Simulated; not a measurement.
# A ladder of settings on generalised stacking fault on (111) (glide set) of a Ge-Si solid solution (72 atoms), part 3 of 3

Aim: see how far forces, energy, pressure and gap of generalised stacking fault on (111) (glide set) of a Ge-Si solid solution (72 atoms) move when the settings change, and what each change costs. A setting counts as converged where the r.m.s. difference of forces stays under 1 % of the r.m.s. force.

Kohn-Sham DFT, PBE, PAW (set soft_2), plane waves.

The cell: 51 Ge and 21 Si. The host structure and its lattice constant were typed by rule, without a check against the phase diagram.

So far. Step 9 (Another try, on a changed input): The fault in the input: a negative U (hamiltonian.hubbard.sites = [{"species": "Si", "l": "p", "u_eff": -5.0}]). The fix is to take out hamiltonian.hubbard.sites. Step 10 (Changed: crystal.symmetry.detect = false): Forces differ from the reference by 0.001 meV/Å r.m.s., 2.0e-4 % of their size.

## 11. The ladder side by side

Differences are against the plane-wave reference (Kohn-Sham DFT, PBE, PAW (set soft_2), plane waves), whose r.m.s. force component is 0.475 eV/Å. Energies are set beside the reference only for runs with its functional, potentials and electron count. The program adds a Pulay correction for the finite basis to its stress, so pressure follows the cutoff otherwise than in a code without one. Times are for 8 threads of AMD EPYC 9R45, shared host. The reference's time includes the DOS, ELF and grids, which some other runs skip.

| run | Δ force, r.m.s. (meV/Å) | share of r.m.s. force (%) | Δ energy (meV/atom) | Δ pressure (GPa) | Δ gap (eV) | cycles | time | host memory (GiB) |
| --- | --- | --- | --- | --- | --- | --- | --- | --- |
| reference | - | - | - | - | - | 13 | 15 s | 6.8 |
| functional revPBE | 11.1 | 2.33 | - | 1.28 | 0.0061 | 13 | 14 s | 6.8 |
| cutoff 250 eV | 20.5 | 4.32 | 886 | 0.485 | -0.0045 | 10 | 6.5 s | 3.7 |
| support functions low | 0.23 | 0.0485 | -1.06 | 0.0059 | 0 | 11 | 38 s | 2.6 |
| Γ point alone | 185 | 39.0 | 29.9 | -0.391 | 0.0368 | 12 | 6.1 s | 2.4 |
| functional r2SCAN (500 eV) | 30.6 | 6.44 | - | -2.57 | -0.0245 | 11 | 23 s | 11 |
| dispersion D3(BJ)+ATM | 63.6 | 13.4 | - | -1.70 | 0 | 13 | 14 s | 6.8 |
| crystal.symmetry.detect = false | 0.001 | 2.0e-4 | - | 0 | 0 | 13 | 14 s | 6.9 |

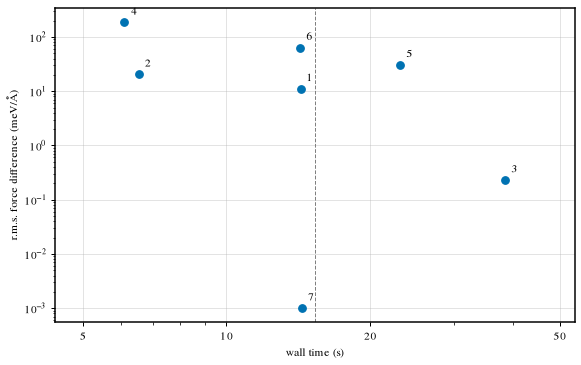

Force difference from the reference against wall time; the dashed line marks the reference's time. Points: 1 functional revPBE; 2 cutoff 250 eV; 3 support functions low; 4 Γ point alone; 5 functional r2SCAN (500 eV); 6 dispersion D3(BJ)+ATM; 7 crystal.symmetry.detect = false.

## 12. What the reference run shows

With the settings judged, the reference run is read for its physics.

Neighbours are counted within 2.77 Å (Ge-Ge), 2.77 Å (Ge-Si), 2.77 Å (Si-Si).

Length of the force by element and coordination:

| element | coordination | atoms | mean length of the force (eV/Å) | spread | least | most |
| --- | --- | --- | --- | --- | --- | --- |
| Ge | all | 51 | 0.605 | 0.392 | 0.146 | 1.91 |
| Ge | 3 | 5 | 1.67 | 0.174 | 1.42 | 1.91 |
| Ge | 4 | 46 | 0.489 | 0.172 | 0.146 | 0.836 |
| Si | all | 21 | 0.864 | 0.554 | 0.106 | 1.77 |
| Si | 3 | 7 | 1.61 | 0.119 | 1.48 | 1.77 |
| Si | 4 | 14 | 0.489 | 0.180 | 0.106 | 0.798 |

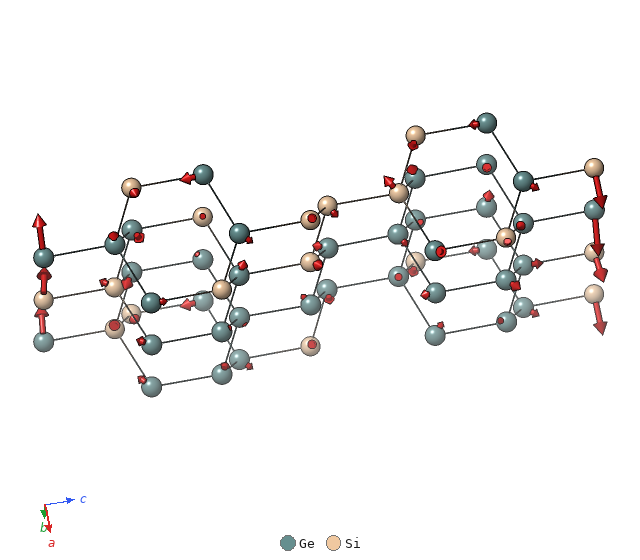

Forces as arrows; the longest in the cell is 1.91 eV/Å. Drawn is a slice 4 Å thick, seen at a slant to the bc plane.

Löwdin charges by element and coordination (they lack the spilled electrons, 0.026 e an atom on average):

| element | coordination | atoms | mean charge (e) | spread | least | most |
| --- | --- | --- | --- | --- | --- | --- |
| Ge | all | 51 | 0.0072 | 0.0181 | -0.0483 | 0.0375 |
| Ge | 3 | 5 | -0.0178 | 0.0177 | -0.0483 | 0.0018 |
| Ge | 4 | 46 | 0.0099 | 0.0159 | -0.0353 | 0.0375 |
| Si | all | 21 | 0.0721 | 0.0166 | 0.0398 | 0.109 |
| Si | 3 | 7 | 0.0628 | 0.0123 | 0.0451 | 0.0837 |
| Si | 4 | 14 | 0.0767 | 0.0166 | 0.0398 | 0.109 |

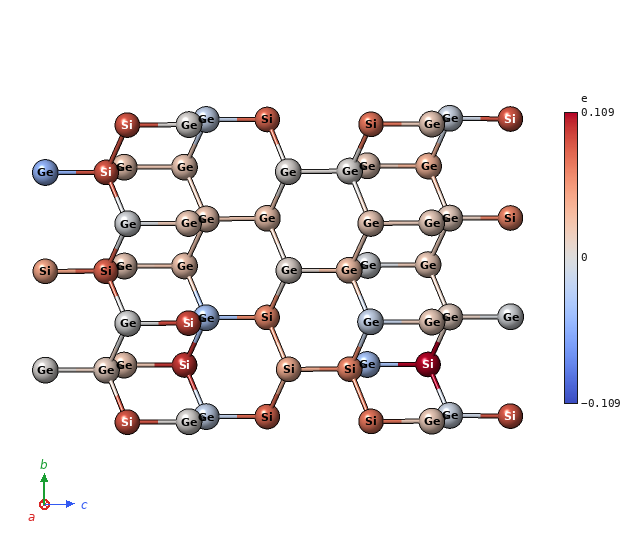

Atoms coloured by Löwdin charge. Drawn is a slice 4 Å thick, seen along the normal of the bc plane.

States in the cell by windows of 1 eV, zero at the Fermi level; the larger projections on atomic orbitals stand beside the total:

| from (eV) | to (eV) | total | Ge p | Si p | Ge s | Si s |
| --- | --- | --- | --- | --- | --- | --- |
| -14 | -13 | 0.9 | 0.0 | 0.0 | 0.7 | 0.1 |
| -13 | -12 | 9.2 | 1.4 | 0.5 | 6.2 | 1.1 |
| -12 | -11 | 21.7 | 4.2 | 1.5 | 13.2 | 2.7 |
| -11 | -10 | 25.5 | 5.4 | 2.0 | 13.5 | 4.5 |
| -10 | -9 | 14.8 | 3.3 | 1.4 | 6.0 | 4.1 |
| -9 | -8 | 15.4 | 4.9 | 1.7 | 6.8 | 2.0 |
| -8 | -7 | 23.1 | 8.1 | 3.4 | 7.3 | 4.1 |
| -7 | -6 | 17.5 | 6.3 | 2.6 | 5.1 | 3.3 |
| -6 | -5 | 7.8 | 3.3 | 1.4 | 2.0 | 1.1 |
| -5 | -4 | 35.4 | 22.7 | 9.0 | 2.3 | 1.2 |
| -4 | -3 | 40.5 | 27.1 | 11.3 | 1.2 | 0.6 |
| -3 | -2 | 45.8 | 30.9 | 13.2 | 0.9 | 0.5 |
| -2 | -1 | 22.8 | 15.4 | 6.6 | 0.3 | 0.2 |
| -1 | 0 | 7.4 | 4.6 | 2.1 | 0.4 | 0.2 |
| 0 | 1 | 30.1 | 11.1 | 6.4 | 7.8 | 2.6 |
| 1 | 2 | 40.1 | 16.9 | 8.2 | 7.4 | 3.4 |
| 2 | 3 | 39.5 | 18.7 | 9.0 | 4.7 | 2.2 |

Between -26 and -14 eV lie 510 more states.

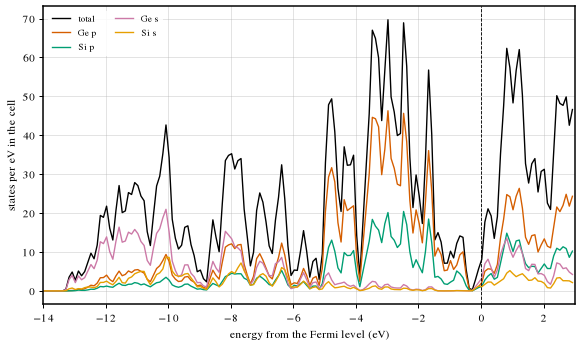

Total and projected density of states, with the broadening of the input.

The levels nearest the highest filled one (over half full), pooled over k-points and spins:

| level less the highest filled one (eV) | occupation |
| --- | --- |
| -0.681 | 2 |
| -0.669 | 2 |
| -0.541 | 2 |
| -0.515 | 2 |
| -0.446 | 2 |
| 0 | 2 |
| 0.185 | 0 |
| 0.229 | 0 |
| 0.258 | 0 |
| 0.314 | 0 |
| 0.389 | 0 |
| 0.393 | 0 |

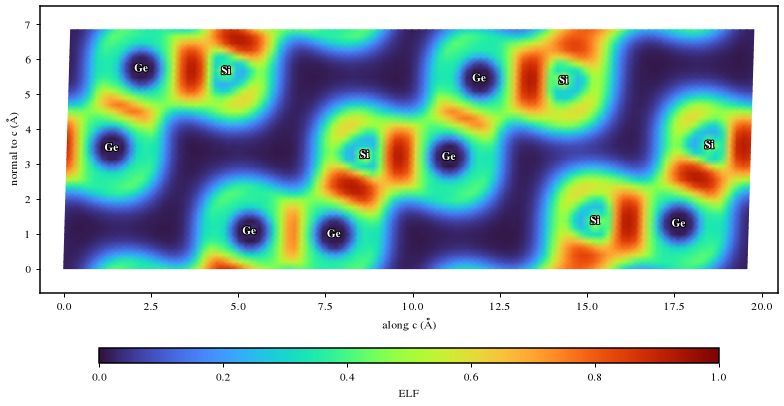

ELF in the ca plane at fractional y = 0.000, with atoms of Si and Ge within 0.2 Å of it. It is the smooth field of the valence electrons, not physical close to the nuclei. The map starts off the cell's origin, so that atoms lie inside it.

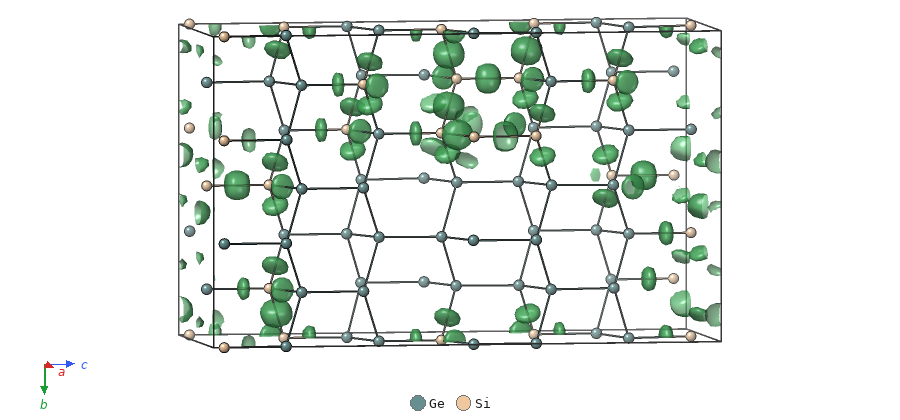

Surface of ELF = 0.85. Bonds to atoms that aren't drawn are left out.

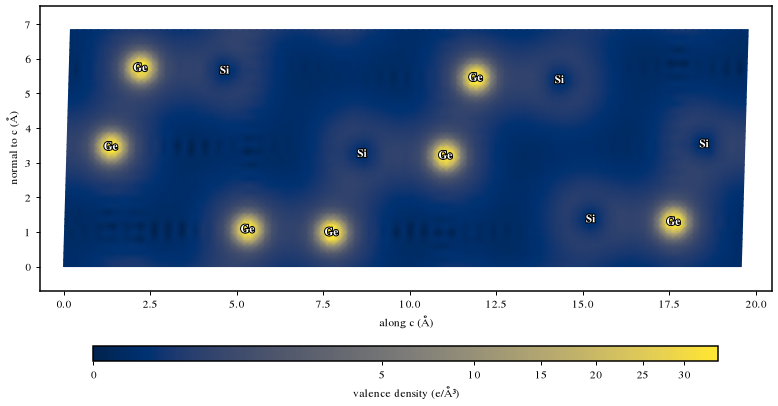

Valence density in the ca plane at fractional y = 0.000, with atoms of Si and Ge within 0.2 Å of it. It is the smooth field of the valence electrons, not physical close to the nuclei. The map starts off the cell's origin, so that atoms lie inside it. The colour scale is stretched toward low values.

Forces differ by site in this geometry: Si atoms with 3 neighbours bear 1.6 eV/Å on average, against 0.49 eV/Å for those with 4. Mean Löwdin charges: Ge +0.01, Si +0.07 e. Charges this small depend on the projection, at times even in sign. Within 0.4 eV of the Fermi level the largest share is Ge s (39 % of the projected weight).

## 13. Local order

Bonds and neighbours are counted at the geometry of the runs.

Density 4.48 g/cm³, 22.08 Å³ an atom.

Pair distribution functions g(r), in bins of 0.2 Å:

| r (Å) | total | Ge-Ge | Ge-Si | Si-Si |
| --- | --- | --- | --- | --- |
| 2.20 | 0.47 | 0.09 | 0.69 | 1.67 |
| 2.40 | 5.33 | 5.96 | 4.74 | 4.39 |
| 2.60 | 0.00 | 0.00 | 0.00 | 0.00 |
| 2.80 | 0.00 | 0.00 | 0.00 | 0.00 |
| 3.00 | 0.16 | 0.05 | 0.19 | 0.62 |
| 3.20 | 0.00 | 0.00 | 0.00 | 0.00 |
| 3.40 | 0.00 | 0.00 | 0.00 | 0.00 |
| 3.60 | 0.00 | 0.00 | 0.00 | 0.00 |
| 3.80 | 0.00 | 0.00 | 0.00 | 0.00 |
| 4.00 | 6.54 | 6.62 | 6.51 | 6.40 |
| 4.20 | 0.09 | 0.03 | 0.10 | 0.34 |
| 4.40 | 0.15 | 0.12 | 0.12 | 0.43 |
| 4.60 | 4.44 | 4.65 | 4.32 | 3.75 |
| 4.80 | 0.00 | 0.00 | 0.00 | 0.00 |
| 5.00 | 0.35 | 0.22 | 0.43 | 0.81 |
| 5.20 | 0.11 | 0.09 | 0.09 | 0.31 |
| 5.40 | 0.00 | 0.00 | 0.00 | 0.00 |
| 5.60 | 1.43 | 1.51 | 1.38 | 1.20 |
| 5.80 | 0.07 | 0.01 | 0.09 | 0.26 |
| 6.00 | 1.93 | 1.92 | 1.98 | 1.80 |
| 6.20 | 0.80 | 0.91 | 0.68 | 0.77 |
| 6.40 | 0.01 | 0.01 | 0.00 | 0.07 |
| 6.60 | 0.29 | 0.16 | 0.43 | 0.39 |
| 6.80 | 4.00 | 4.20 | 3.69 | 4.29 |
| 7.00 | 0.15 | 0.12 | 0.17 | 0.24 |
| 7.20 | 2.39 | 2.40 | 2.48 | 1.91 |
| 7.40 | 0.27 | 0.20 | 0.33 | 0.36 |
| 7.60 | 0.08 | 0.07 | 0.09 | 0.05 |

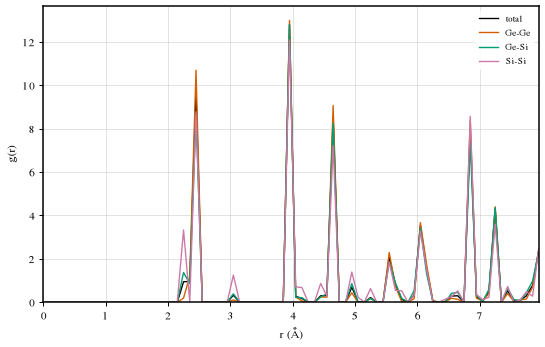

Pair distribution functions.

Bonds by pair of elements; cutoffs follow the first minimum of g(r), held within bounds set by covalent radii, and pairs that aren't listed don't count as bonded:

| pair A-B | cutoff (Å) | bonds | mean length (Å) | spread (Å) | shortest (Å) | B about A | A about B |
| --- | --- | --- | --- | --- | --- | --- | --- |
| Ge-Ge | 2.77 | 73 | 2.42 | 0.022 | 2.28 | 2.86 | 2.86 |
| Ge-Si | 2.77 | 53 | 2.40 | 0.046 | 2.27 | 1.04 | 2.52 |
| Si-Si | 2.77 | 12 | 2.39 | 0.061 | 2.28 | 1.14 | 1.14 |

How many atoms have how many bonded neighbours:

| element | mean | 3 | 4 |
| --- | --- | --- | --- |
| Ge | 3.90 | 5 | 46 |
| Si | 3.67 | 7 | 14 |

Bond angles, per cent of each kind in bins of 5°:

| angle (°) | Ge-Ge-Ge | Ge-Ge-Si | Ge-Si-Ge | Ge-Si-Si | Si-Ge-Si |
| --- | --- | --- | --- | --- | --- |
| 105–110 | 82.5 | 84.8 | 71.4 | 68.8 | 63.2 |
| 110–115 | 16.3 | 8.0 | 14.3 | 6.2 | 10.5 |
| 115–120 | 1.2 | 7.1 | 14.3 | 25.0 | 26.3 |

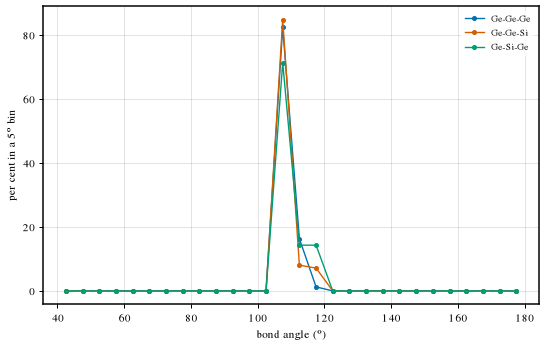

Distributions of the most common bond angles.

Bond angles (no mean is given where the spread exceeds 20°):

| angle | count | mean (°) | spread (°) |
| --- | --- | --- | --- |
| Ge-Ge-Ge | 160 | 110 | 0.9 |
| Ge-Ge-Si | 112 | 110 | 2 |
| Ge-Si-Ge | 49 | 110 | 2.6 |
| Ge-Si-Si | 48 | 112 | 3.7 |
| Si-Ge-Si | 19 | 112 | 3.8 |

Bond length by coordination (bonds to H left out):

| element | coordination | atoms | mean bond length (Å) |
| --- | --- | --- | --- |
| Ge | 3 | 5 | 2.33 |
| Ge | 4 | 46 | 2.42 |
| Si | 3 | 7 | 2.33 |
| Si | 4 | 14 | 2.42 |

Rings of the network by King's shortest-path rule, up to 12 atoms, one path for each pair of neighbours; H, halogens, alkali and alkaline-earth atoms are left out, and the last column divides by all other atoms, bonded or not:

| ring size (atoms) | rings | per network atom |
| --- | --- | --- |
| 6 | 114 | 1.58 |
| 8 | 11 | 0.153 |

Counting bonds as in the table, 90 % of Ge atoms have 4 and 67 % of Si atoms have 4 bonded neighbours. The Ge-Ge-Ge angle averages 110° with a spread of 0.9°. Rings of 6 atoms are the most common (91 % of those counted); sizes run from 6 to 8.

Local excerpt of 8 atoms (numbers count through the whole input) about Ge37, which has 3 bonded neighbours where the commonest count for Ge is 4; x, y, z are measured from there.

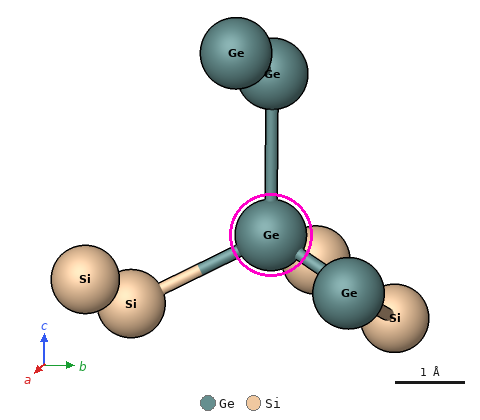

The atoms of the table, within 3.9 Å (arrows a, b, c point along x, y, z); some may hide others; the central atom is ringed.

| atom | x | y | z | distance (Å) | bonds | Löwdin charge (e) | Fx | Fy | Fz (eV/Å) |
| --- | --- | --- | --- | --- | --- | --- | --- | --- | --- |
| Ge37 | 0.00 | 0.00 | 0.00 | 0.00 | 3 | -0.02 | -1.61 | 0.27 | -0.28 |
| Si70 | 0.56 | -1.96 | -1.01 | 2.27 | 3 | 0.05 | 1.59 | -0.66 | -0.42 |
| Si72 | 0.54 | 1.99 | -1.02 | 2.30 | 3 | 0.07 | 1.42 | 0.41 | 0.04 |
| Ge38 | -0.02 | 0.02 | 2.41 | 2.41 | 4 | 0.04 | -0.12 | -0.19 | 0.02 |
| Si68 | -2.87 | -0.01 | -1.02 | 3.05 | 3 | 0.06 | 1.44 | -0.32 | 0.09 |
| Ge33 | 3.40 | 1.97 | -0.01 | 3.93 | 3 | -0.05 | -1.55 | -0.13 | 0.19 |
| Si11 | 3.40 | -1.97 | -0.01 | 3.93 | 3 | 0.05 | -1.59 | 0.45 | 0.34 |
| Ge39 | 2.25 | 0.02 | 3.22 | 3.93 | 4 | 0.00 | 0.64 | -0.21 | -0.37 |

The column of bonds counts only the pairs Ge-Ge within 2.77 Å, Ge-Si within 2.77 Å, Si-Si within 2.77 Å; other neighbours, such as metal atoms beside each other in a compound, aren't counted, and periodic images can show an atom twice.

## 14. Outcome

```json
{"free energy per atom": "-3227.5591 eV/atom", "density": "4.485 g/cm³", "pressure": "3.276 GPa", "r.m.s. force component": "0.4746 eV/Å", "gap (highest filled to lowest empty level)": "0.1846 eV", "wall time of the 9 DFT runs": "2.4 min"}
```

**Reading.** No finished run tests a higher cutoff or a denser k-mesh on its own, so convergence there is open. Of the numerical variants, crystal.symmetry.detect = false (2.0e-4 %) and support functions low (0.049 %) stay within 1 % of the reference; cutoff 250 eV (4.3 %) and Γ point alone (39 %) lie over 1 %. Among the changes of functional, dispersion, potentials or spin set against this reference, dispersion D3(BJ)+ATM moves the forces most, by 64 meV/Å r.m.s. (13 %). At 72 atoms the run with support functions low takes roughly 2.5 times the time of plane waves (whose run also made extra analyses, so the like-for-like ratio is larger), in 11 SCF cycles against 13. Differences between support functions and plane waves include what basis error the plane-wave run still has.

Between filled and empty levels lie 0.185 eV on the run's k-points; the mesh holds the band edges only if they fold onto it, so the gap at this level can be narrower or closed, while semilocal functionals tend to narrow gaps against experiment. Forces differ by site in this geometry: Si atoms with 3 neighbours bear 1.6 eV/Å on average, against 0.49 eV/Å for those with 4. Counting bonds as in the table, 90 % of Ge atoms have 4 and 67 % of Si atoms have 4 bonded neighbours.

Caveats: The geometry was built by rule, was displaced at random and isn't relaxed at this level: its force components are 0.47 eV/Å r.m.s. The stress is far from hydrostatic: its diagonal is 0.7, 7.0, 2.2 GPa, compression counted positive. The pressure of 3.3 GPa belongs to a cell and atoms that aren't relaxed at this level.

[Logs are printed without paths, hosts, clocks, repeated set-up lines and the standing remarks that a program may print on its own settings, such as how far it seeks lower states.]

[Hosts, paths, dates, database ids (printed as entryN), source tags and the programs' standing remarks are cut or masked in the printed files.]
